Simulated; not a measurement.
# C4H10SSi: shift of H14 from C5 to Si6, part 3 of 4

Wanted: the energy profile along the shift of H14 from C5 to Si6, from relaxed end points and a band of images. SMILES of the start: CC1(CS)C[SiH2]1.

RKS B3LYP-D4/6-31G*. The steps go on from the part before.

### 9 The band again, with other settings

crystal.atoms is end A as relaxed above, and neb.final_atoms is end B, turned to lie on A. With 7 inner images the band has 9 in all. The start path is listed, through a guess of the saddle.

File input.yaml:

```yaml
crystal:
  periodic: [false, false, false]
  atoms:
    - { symbol: C, position_ang: [-0.537732, -1.563248, -0.042338] }
    - { symbol: C, position_ang: [-0.036515, -0.142247, 0.169326] }
    - { symbol: C, position_ang: [1.466092, 0.031599, 0.070391] }
    - { symbol: S, position_ang: [2.182698, -0.359109, -1.600602] }
    - { symbol: C, position_ang: [-0.880895, 0.971797, -0.500189] }
    - { symbol: Si, position_ang: [-0.971784, 0.975368, 1.366833] }
    - { symbol: H, position_ang: [-0.295094, -1.909038, -1.054906] }
    - { symbol: H, position_ang: [-1.623674, -1.631836, 0.086458] }
    - { symbol: H, position_ang: [-0.074295, -2.254602, 0.671152] }
    - { symbol: H, position_ang: [1.777065, 1.045778, 0.338576] }
    - { symbol: H, position_ang: [1.981127, -0.65613, 0.748239] }
    - { symbol: H, position_ang: [1.475593, 0.56854, -2.282086] }
    - { symbol: H, position_ang: [-1.73537, 0.641554, -1.08864] }
    - { symbol: H, position_ang: [-0.326794, 1.774617, -0.987159] }
    - { symbol: H, position_ang: [-0.241464, 2.027836, 2.108053] }
    - { symbol: H, position_ang: [-2.181858, 0.456522, 2.041495] }
basis:
  gaussian: { orbitals: "6-31G*" }
hamiltonian:
  xc: b3lyp
  dispersion: d4
neb:
  order_check: false
  images: 7
  f_tol: 0.05
  max_iterations: 10
  final_atoms:
    - { symbol: C, position_ang: [-0.34678122, -2.02866071, -0.51852888] }
    - { symbol: C, position_ang: [-0.08423069, -0.63520557, -0.00585578] }
    - { symbol: C, position_ang: [1.36160944, -0.32037903, 0.2799102] }
    - { symbol: S, position_ang: [2.36758354, -0.08135189, -1.25873051] }
    - { symbol: C, position_ang: [-1.07327026, 0.26205013, 0.16959387] }
    - { symbol: Si, position_ang: [-0.99048256, 2.03704082, 0.74199242] }
    - { symbol: H, position_ang: [0.23308955, -2.22064318, -1.4292567] }
    - { symbol: H, position_ang: [-1.40610602, -2.18490929, -0.73947496] }
    - { symbol: H, position_ang: [-0.03395267, -2.77881521, 0.22078282] }
    - { symbol: H, position_ang: [1.48027807, 0.55884167, 0.91311383] }
    - { symbol: H, position_ang: [1.84984411, -1.1627587, 0.7815635] }
    - { symbol: H, position_ang: [1.66238899, 0.97086546, -1.72605927] }
    - { symbol: H, position_ang: [-2.08013425, -0.08531501, -0.07493375] }
    - { symbol: H, position_ang: [-1.7550352, 2.89428341, -0.2057569] }
    - { symbol: H, position_ang: [0.4027654, 2.55347318, 0.80893347] }
    - { symbol: H, position_ang: [-1.61046622, 2.19888493, 2.08730964] }
  initial_path:
    images:
      - { positions_ang: [[-0.537732, -1.563248, -0.042338], [-0.036515, -0.142247, 0.169326], [1.466092, 0.031599, 0.070391], [2.182698, -0.359109, -1.600602], [-0.880895, 0.971797, -0.500189], [-0.971784, 0.975368, 1.366833], [-0.295094, -1.909038, -1.054906], [-1.623674, -1.631836, 0.086458], [-0.074295, -2.254602, 0.671152], [1.777065, 1.045778, 0.338576], [1.981127, -0.65613, 0.748239], [1.475593, 0.56854, -2.282086], [-1.73537, 0.641554, -1.08864], [-0.326794, 1.774617, -0.987159], [-0.241464, 2.027836, 2.108053], [-2.181858, 0.456522, 2.041495]] }
      - { positions_ang: [[-0.53251285, -1.57097576, -0.04935595], [-0.02755869, -0.14877188, 0.03605781], [1.45935757, 0.04064008, 0.03582225], [2.262442, -0.42018097, -1.56036058], [-0.88755877, 0.97246183, -0.52200811], [-0.99278564, 1.02147409, 1.32109205], [-0.23719977, -2.00173778, -0.97685123], [-1.61839995, -1.61854049, -0.00688805], [-0.14880618, -2.15203056, 0.75018298], [1.76377488, 1.06749479, 0.26389435], [1.92662372, -0.59928594, 0.7848734], [1.55955812, 0.44719066, -2.30665499], [-1.77281517, 0.67879008, -1.09756469], [-0.53764491, 1.95971687, -0.70763776], [-0.14989744, 1.92425595, 2.06641399], [-2.08947692, 0.37690003, 2.01358755]] }
      - { positions_ang: [[-0.5272937, -1.57870351, -0.0563739], [-0.01860238, -0.15529676, -0.09721037], [1.45262314, 0.04968116, 0.00125349], [2.342186, -0.48125294, -1.52011915], [-0.89422254, 0.97312666, -0.54382723], [-1.01378727, 1.06758018, 1.27535109], [-0.17930554, -2.09443756, -0.89879647], [-1.6131259, -1.60524497, -0.1002341], [-0.22331736, -2.04945912, 0.82921395], [1.75048476, 1.08921158, 0.1892127], [1.87212043, -0.54244189, 0.82150781], [1.64352324, 0.32584132, -2.33122397], [-1.81026033, 0.71602616, -1.10648939], [-0.74849583, 2.14481674, -0.42811653], [-0.05833089, 1.8206759, 2.02477497], [-1.99709584, 0.29727806, 1.98568009]] }
      - { positions_ang: [[-0.52207455, -1.58643127, -0.06339185], [-0.00964607, -0.16182163, -0.23047856], [1.44588872, 0.05872224, -0.03331526], [2.42193, -0.54232491, -1.47987773], [-0.90088631, 0.97379149, -0.56564634], [-1.03478891, 1.11368627, 1.22961014], [-0.1214113, -2.18713735, -0.8207417], [-1.60785184, -1.59194946, -0.19358015], [-0.29782855, -1.94688768, 0.90824493], [1.73719464, 1.11092836, 0.11453105], [1.81761715, -0.48559783, 0.85814221], [1.72748836, 0.20449198, -2.35579296], [-1.8477055, 0.75326224, -1.11541408], [-0.95934674, 2.32991661, -0.14859529], [0.03323567, 1.71709585, 1.98313596], [-1.90471477, 0.21765609, 1.95777264]] }
      - { positions_ang: [[-0.5168554, -1.59415902, -0.0704098], [-0.00068976, -0.16834651, -0.36374674], [1.43915429, 0.06776332, -0.06788402], [2.50167401, -0.60339689, -1.43963631], [-0.90755008, 0.97445632, -0.58746545], [-1.05579054, 1.15979236, 1.18386919], [-0.06351707, -2.27983713, -0.74268694], [-1.60257779, -1.57865394, -0.2869262], [-0.37233973, -1.84431624, 0.98727591], [1.72390452, 1.13264515, 0.03984939], [1.76311386, -0.42875378, 0.89477661], [1.81145348, 0.08314264, -2.38036194], [-1.88515067, 0.79049831, -1.12433877], [-1.17019765, 2.51501648, 0.13092595], [0.12480223, 1.6135158, 1.94149695], [-1.81233369, 0.13803412, 1.92986518]] }
      - { positions_ang: [[-0.47433686, -1.70278445, -0.18243957], [-0.02157499, -0.28506128, -0.274274], [1.41976808, -0.02927227, 0.01906454], [2.46815139, -0.47288564, -1.39440986], [-0.94898012, 0.79635478, -0.39820062], [-1.03946355, 1.37910447, 1.07339999], [0.01063458, -2.26503864, -0.91432938], [-1.55345985, -1.73021778, -0.40006339], [-0.28774296, -2.07794098, 0.79565263], [1.66299791, 0.98919428, 0.2581655], [1.78479642, -0.61225501, 0.86647334], [1.77418736, 0.30507335, -2.21678628], [-1.93389656, 0.57154498, -0.86198752], [-1.31640704, 2.60983321, 0.04675524], [0.19429302, 1.84850515, 1.65835608], [-1.76186682, 0.65324682, 1.9692263]] }
      - { positions_ang: [[-0.43181831, -1.81140987, -0.29446934], [-0.04246023, -0.40177604, -0.18480126], [1.40038186, -0.12630785, 0.10601309], [2.43462877, -0.34237439, -1.34918341], [-0.99041017, 0.61825323, -0.20893579], [-1.02313655, 1.59841659, 0.9629308], [0.08478624, -2.25024016, -1.08597182], [-1.50434191, -1.88178161, -0.51320058], [-0.2031462, -2.31156572, 0.60402936], [1.6020913, 0.84574341, 0.47648161], [1.80647899, -0.79575624, 0.83817006], [1.73692124, 0.52700405, -2.05321061], [-1.98264246, 0.35259165, -0.59963626], [-1.46261643, 2.70464994, -0.03741547], [0.26378381, 2.08349449, 1.37521521], [-1.71139996, 1.16845952, 2.00858741]] }
      - { positions_ang: [[-0.38929977, -1.92003529, -0.40649911], [-0.06334546, -0.51849081, -0.09532852], [1.38099565, -0.22334344, 0.19296164], [2.40110616, -0.21186314, -1.30395696], [-1.03184021, 0.44015168, -0.01967096], [-1.00680956, 1.8177287, 0.85246161], [0.1589379, -2.23544167, -1.25761426], [-1.45522397, -2.03334545, -0.62633777], [-0.11854944, -2.54519047, 0.41240609], [1.54118468, 0.70229254, 0.69479772], [1.82816155, -0.97925747, 0.80986678], [1.69965511, 0.74893476, -1.88963494], [-2.03138835, 0.13363832, -0.33728501], [-1.60882581, 2.79946668, -0.12158618], [0.33327461, 2.31848383, 1.09207434], [-1.66093309, 1.68367223, 2.04794853]] }
      - { positions_ang: [[-0.34678122, -2.02866071, -0.51852888], [-0.08423069, -0.63520557, -0.00585578], [1.36160944, -0.32037903, 0.2799102], [2.36758354, -0.08135189, -1.25873051], [-1.07327026, 0.26205013, 0.16959387], [-0.99048256, 2.03704082, 0.74199242], [0.23308955, -2.22064318, -1.4292567], [-1.40610602, -2.18490929, -0.73947496], [-0.03395267, -2.77881521, 0.22078282], [1.48027807, 0.55884167, 0.91311383], [1.84984411, -1.1627587, 0.7815635], [1.66238899, 0.97086546, -1.72605927], [-2.08013425, -0.08531501, -0.07493375], [-1.7550352, 2.89428341, -0.2057569], [0.4027654, 2.55347318, 0.80893347], [-1.61046622, 2.19888493, 2.08730964]] }
```

On the command line:

```sh
$ dft run input.yaml --threads 2 --pin off --max-ram 3072MiB --backend cpu --events-out ev --progress --plain --runs-dir out
```

The program printed:

```text
Warning: RAYON_NUM_THREADS=2 ignored (pool sized by the plan → 2); use --threads N
Engine: dft, x86_64-unknown-linux-gnu
Functional definition: B3LYP
  parameter a0 = 0.2
  parameter ax = 0.72
  parameter ac = 0.81
  exchange = (1 - a0 - ax)*slater_x + ax*b88_x + a0*exact_x
  correlation = (1 - ac)*vwn_rpa_c + ac*lyp_c
1355 factors; integrals over basis functions are off by at most 4.9e-4 eV
mean field evaluation 1: about -23013.8466 eV, gradient 6.0e1 eV
mean field evaluation 2: about -22999.5591 eV, gradient 9.2e1 eV
mean field evaluation 4: about -23023.0188 eV, gradient 4.7e0 eV
mean field evaluation 8: about -23023.0837 eV, gradient 7.7e-2 eV
mean field evaluation 16: about -23023.0837 eV, gradient 2.4e-5 eV
mean field -23023.08366870 eV, -846.0827192180 hartree, gradient 2.4e-5 eV, S^2 0.000000; 0 other end points of the search recorded, 0 dependent functions left out
[... 4 lines left out ...]
mean field -23023.67034558 eV, -846.1042791957 hartree, gradient 2.0e-5 eV, S^2 0.000000; 0 other end points of the search recorded, 0 dependent functions left out
[... 2 lines left out ...]
NEB end point (image 0): max|allowed force component| = 1.418e-2 eV/Å (the criterion of neb.relax_end_points is 1.000e-2)
NEB end point (image 8): max|allowed force component| = 7.453e-3 eV/Å (the criterion of neb.relax_end_points is 1.000e-2)
[... 1 line left out ...]
mean field -23022.57882128 eV, -846.0641664175 hartree, gradient 2.4e-5 eV, S^2 0.000000; 0 other end points of the search recorded, 0 dependent functions left out
[... 4 lines left out ...]
mean field -23021.31132643 eV, -846.0175868409 hartree, gradient 3.5e-5 eV, S^2 0.000000; 0 other end points of the search recorded, 0 dependent functions left out
[... 3 lines left out ...]
mean field -23019.43670142 eV, -845.9486956425 hartree, gradient 2.6e-5 eV, S^2 0.000000; 0 other end points of the search recorded, 0 dependent functions left out
[... 4 lines left out ...]
mean field -23018.35016915 eV, -845.9087663180 hartree, gradient 5.8e-5 eV, S^2 0.000000; 0 other end points of the search recorded, 0 dependent functions left out
[... 3 lines left out ...]
mean field -23018.30570327 eV, -845.9071322271 hartree, gradient 1.9e-5 eV, S^2 0.000000; 0 other end points of the search recorded, 0 dependent functions left out
[... 4 lines left out ...]
mean field -23019.68195771 eV, -845.9577086450 hartree, gradient 4.4e-6 eV, S^2 0.000000; 0 other end points of the search recorded, 0 dependent functions left out
[... 3 lines left out ...]
mean field -23022.29463412 eV, -846.0537227321 hartree, gradient 1.9e-5 eV, S^2 0.000000; 0 other end points of the search recorded, 0 dependent functions left out
[... from here on, the SCF cycles and remarks between the steps are left out, and one step in 5 is shown ...]
NEB iter   1: max|band force component| = 1.135e1 eV/Å  barrier→ = 4.7760 eV  barrier← = 5.3320 eV  Δτ_max = 0.2000 Å  (257 SCF iters)
NEB iter   2: max|band force component| = 5.284e0 eV/Å  barrier→ = 3.4120 eV  barrier← = 3.9680 eV  Δτ_max = 0.2000 Å  (214 SCF iters)
NEB iter   5: max|band force component| = 1.404e0 eV/Å  barrier→ = 3.4491 eV  barrier← = 4.0051 eV  Δτ_max = 0.2000 Å  (206 SCF iters)
NEB iter  10: max|band force component| = 7.641e-1 eV/Å  barrier→ = 2.4452 eV  barrier← = 3.0012 eV  Δτ_max = 0.0899 Å  (206 SCF iters)
[... 1 lines left out ...]
this run last wrote the band of iteration 10 to <dir>
Error: NEB band did not converge after 10 iterations: max|band force component| = 7.64e-1 eV/Å (threshold 5.0e-2); raise `neb.max_iterations` in a new run, which can start from the last band evaluated (`neb.initial_path`, with `crystal.atoms` and `neb.final_atoms` set to its first and last images), add images, or start from endpoints closer to local minima. Where this run's directory can be resumed (`checkpoint.write`), a resume goes on for up to `neb.max_iterations` more; to start a new run from the last band, take its images' positions from the `neb_iteration` event of iteration 10 (`data.images[].positions_ang`), in the event stream of the run that computed that iteration (not this run's, if it was resumed behind it). With `checkpoint.write`, `steps/00-neb/state/checkpoint.json` in the run directory holds the last saved band, under `neb.evaluated.images[].positions_ang` (a band under a hybrid functional on support functions is neither saved nor resumed: `neb.initial_path` says where its path is): check the last entry of `neb.iterations` there, which is earlier than 10 if that iteration was not saved or its write failed. If the band's step has no `state` directory and holds `state.next`, a write was cut short, and the file is under `state.next` instead (behind a loss of power it can be under `state.prev`)
this run wrote the band of iteration 10 to <dir> as well, whether or not its events were kept: a new run's `neb.initial_path` can list its `images[].positions_ang`
a run's events are kept only if it was started with --events-out <file>, and are in that file
```

It took 2.1 min on 2 threads of AMD EPYC 9R45 (Zen 5), shared host; peak memory 0.33 GiB.

### 10 The band, image by image

The run ended unconverged after 10 band iterations. The table shows its last band, which is no minimum-energy path. Images 0 and 8 are the ends. Energies count from image 0; the path length is the program's own measure over all atoms.

```tsv
image	path (Å)	energy (eV)	H14–C5 (Å)	H14–Si6 (Å)	band force (eV/Å)
0	0.000	0.0000	1.09	2.57	-
1	0.923	0.3045	1.08	2.35	0.077
2	1.846	2.4452	1.22	1.78	0.101
3	2.769	2.3396	2.12	1.47	0.764
4	3.692	0.7277	2.62	1.47	0.122
5	4.615	0.0408	2.78	1.48	0.074
6	5.538	-0.3565	2.79	1.49	0.098
7	6.461	-0.5235	2.77	1.49	0.024
8	7.384	-0.5560	2.74	1.49	-
```

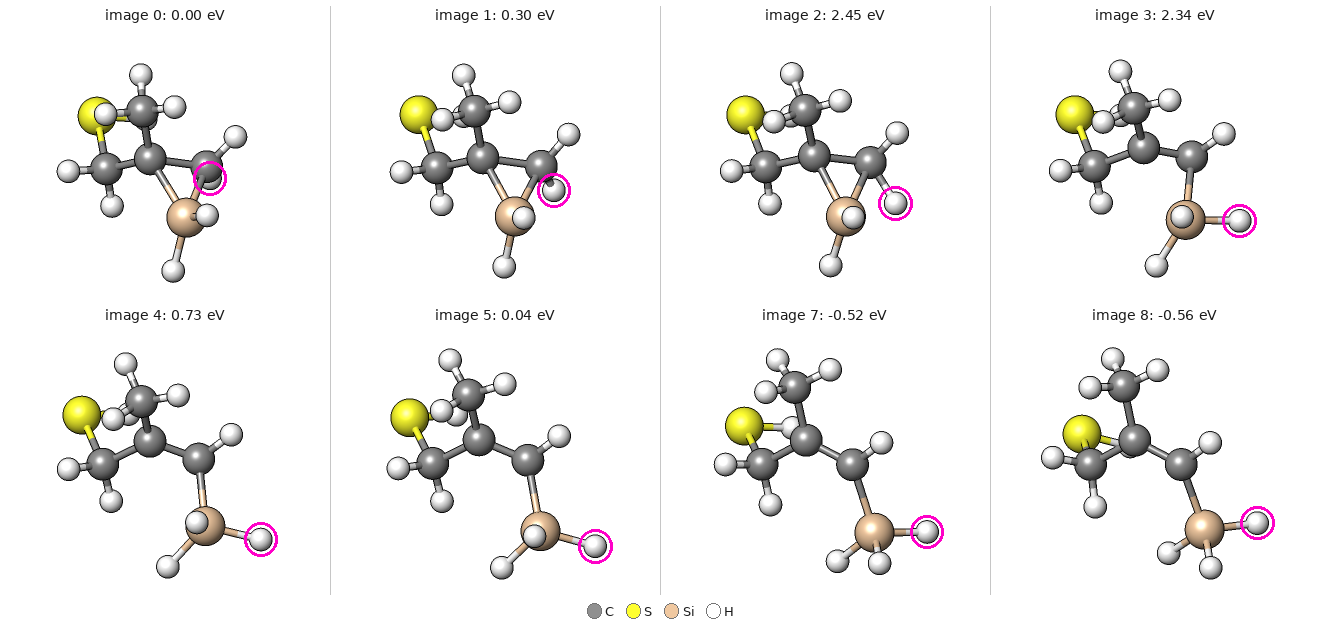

Snapshots along the band, viewed from a free direction. Ringed: H14. Sticks join atoms closer than a bonding distance in each image.

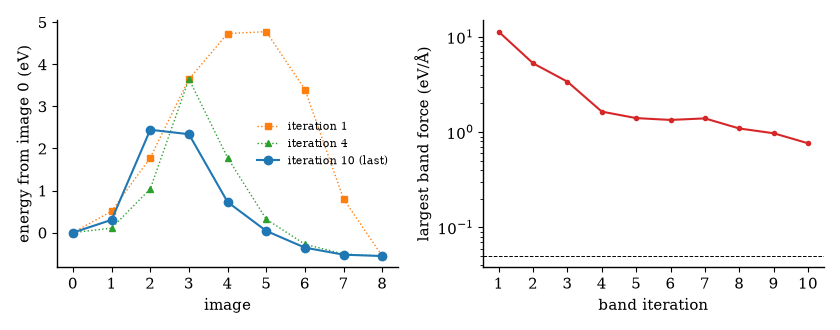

Left: energy of each image for early iterations and the last one (lines only join the points; early values far above the last band run off the scale). Right: the largest band force by iteration, with the threshold dashed.

### 11 A trajectory let go at the top

It starts at the highest inner image of the first converged band: 200 steps of 0.5 fs at constant energy, with velocities drawn for 300 K.

File input.yaml:

```yaml
crystal:
  periodic: [false, false, false]
  atoms:
    - { symbol: C, position_ang: [-0.578116, -1.520307, -0.023833] }
    - { symbol: C, position_ang: [-0.037302, -0.079926, -0.043219] }
    - { symbol: C, position_ang: [1.495893, -0.004179, 0.025662] }
    - { symbol: S, position_ang: [2.300169, -0.548302, -1.545501] }
    - { symbol: C, position_ang: [-0.621635, 0.917427, -0.968721] }
    - { symbol: Si, position_ang: [-0.896608, 1.1086, 1.191885] }
    - { symbol: H, position_ang: [-0.227059, -2.051664, -0.915101] }
    - { symbol: H, position_ang: [-1.672683, -1.537797, -0.024846] }
    - { symbol: H, position_ang: [-0.226493, -2.076855, 0.852371] }
    - { symbol: H, position_ang: [1.832552, 1.012824, 0.238588] }
    - { symbol: H, position_ang: [1.894505, -0.664773, 0.802114] }
    - { symbol: H, position_ang: [1.680863, 0.389117, -2.298159] }
    - { symbol: H, position_ang: [-1.644546, 0.603785, -1.255796] }
    - { symbol: H, position_ang: [-1.345587, 2.050882, 0.070398] }
    - { symbol: H, position_ang: [0.029396, 1.914266, 2.012151] }
    - { symbol: H, position_ang: [-2.00625, 0.464304, 1.926609] }
basis:
  gaussian: { orbitals: "6-31G*" }
hamiltonian:
  xc: b3lyp
  dispersion: d4
md:
  timestep: 0.5
  n_steps: 200
  ensemble: nve
  temperature: 300.0
  initial_velocities: maxwell_boltzmann
  seed: 2708
```

On the command line:

```sh
$ dft run input.yaml --threads 2 --pin off --max-ram 3072MiB --backend cpu --events-out ev --progress --plain --runs-dir out
```

The program printed, shortened:

```text
Warning: RAYON_NUM_THREADS=2 ignored (pool sized by the plan → 2); use --threads N
[...]
Functional definition: B3LYP
[...]
1350 factors; integrals over basis functions are off by at most 5.0e-4 eV
[...]
mean field -23020.18360096 eV, -845.9761436943 hartree, gradient 1.2e-5 eV, S^2 0.000000; 0 other end points of the search recorded, 0 dependent functions left out
[...]
md step    56: t =    28.00 fs  T =   216.5 K  F+E_penalty+E_count = -23020.74334740 eV  E_kin = 0.391818 eV  conserved = -23020.35152978 eV  (27 SCF iters, 3 dispersion substeps)
md step    57: t =    28.50 fs  T =   223.3 K  F+E_penalty+E_count = -23020.75553500 eV  E_kin = 0.404170 eV  conserved = -23020.35136547 eV  (27 SCF iters, 3 dispersion substeps)
md step    58: t =    29.00 fs  T =   233.3 K  F+E_penalty+E_count = -23020.77344091 eV  E_kin = 0.422155 eV  conserved = -23020.35128547 eV  (27 SCF iters, 3 dispersion substeps)
```

### 12 The output, continued: dynamics from the highest image of the converged band

Output, continued, shortened:

```text
md step    59: t =    29.50 fs  T =   247.0 K  F+E_penalty+E_count = -23020.79829836 eV  E_kin = 0.446950 eV  conserved = -23020.35134869 eV  (27 SCF iters, 3 dispersion substeps)
[...]
md step    79: t =    39.50 fs  T =   334.4 K  F+E_penalty+E_count = -23020.95637057 eV  E_kin = 0.605150 eV  conserved = -23020.35122092 eV  (32 SCF iters, 3 dispersion substeps)
[...]
md step   119: t =    59.50 fs  T =   653.1 K  F+E_penalty+E_count = -23021.53386606 eV  E_kin = 1.181963 eV  conserved = -23020.35190268 eV  (32 SCF iters, 3 dispersion substeps)
[...]
md step   139: t =    69.50 fs  T =   845.1 K  F+E_penalty+E_count = -23021.88161855 eV  E_kin = 1.529393 eV  conserved = -23020.35222591 eV  (31 SCF iters, 3 dispersion substeps)
md step   140: t =    70.00 fs  T =   832.9 K  F+E_penalty+E_count = -23021.85918908 eV  E_kin = 1.507289 eV  conserved = -23020.35190047 eV  (29 SCF iters, 3 dispersion substeps)
```

### 13 More of the same log: dynamics from the highest image of the converged band

Output, continued, shortened:

```text
md step   141: t =    70.50 fs  T =   822.1 K  F+E_penalty+E_count = -23021.83925552 eV  E_kin = 1.487744 eV  conserved = -23020.35151180 eV  (31 SCF iters, 3 dispersion substeps)
[...]
md step   156: t =    78.00 fs  T =  1240.1 K  F+E_penalty+E_count = -23022.59652437 eV  E_kin = 2.244082 eV  conserved = -23020.35244233 eV  (30 SCF iters, 3 dispersion substeps)
[...]
Atom 12 at    -2.169947     0.164673    -0.377903 Å, force     0.448876    -0.052987     0.319788 eV/Å
Atom 13 at    -1.719150     3.152733     1.368258 Å, force    -0.367176    -0.476923    -0.266177 eV/Å
Atom 14 at     0.327215     2.236692     1.619790 Å, force     0.191280    -0.334099     0.228821 eV/Å
Atom 15 at    -1.598337     1.085507     2.654420 Å, force     0.003833    -0.015847     0.016964 eV/Å
Dipole moment:    -0.342622    -0.083656     0.062712 e Å
```

Wall time 6 min (2 threads of AMD EPYC 9R45 (Zen 5), shared host); peak memory 0.33 GiB.

(Part 3 of 4 ends here.)
